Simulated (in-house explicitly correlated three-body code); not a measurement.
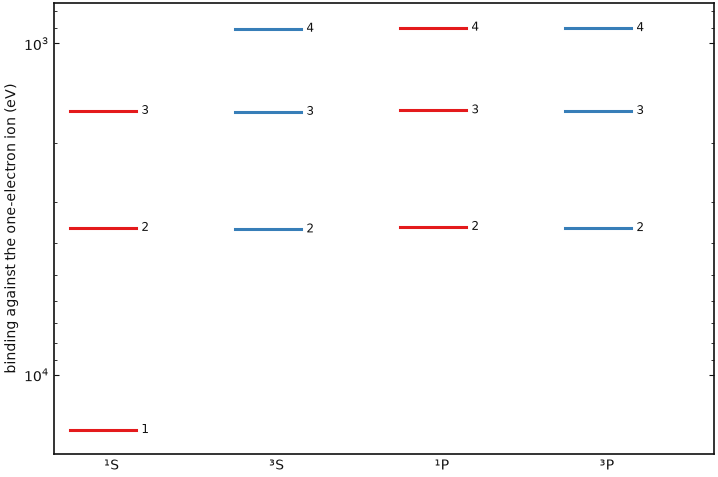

Two electrons around a point charge Z = 33.46. Computed variationally in 260 exponentially correlated functions with an in-house code, non-relativistic, converged to about 10⁻⁸ of the energy. The plot shows the bound S and P states that converged, by term and principal number n, on a logarithmic scale of binding.

Describe the level scheme.

The ground state is bound by 14.67 keV. The n = 2 states drawn run, from the deepest, 2 ³S (3638 eV), 2 ³P (3605 eV), 2 ¹S (3600 eV), 2 ¹P (3576 eV). Exchange puts 2 ³S below 2 ¹S by 38.2 eV and 2 ³P below 2 ¹P by 28.8 eV. Quantum defects n − (Z − 1)/√(2 E(binding)): 2 ³S 0.015, 2 ³P 0.006, 2 ¹S 0.005, 2 ¹P −0.002.

Run time: the calculation behind this took 71 s (wall time) on one thread of Arm Neoverse N1. The host was shared with other jobs.
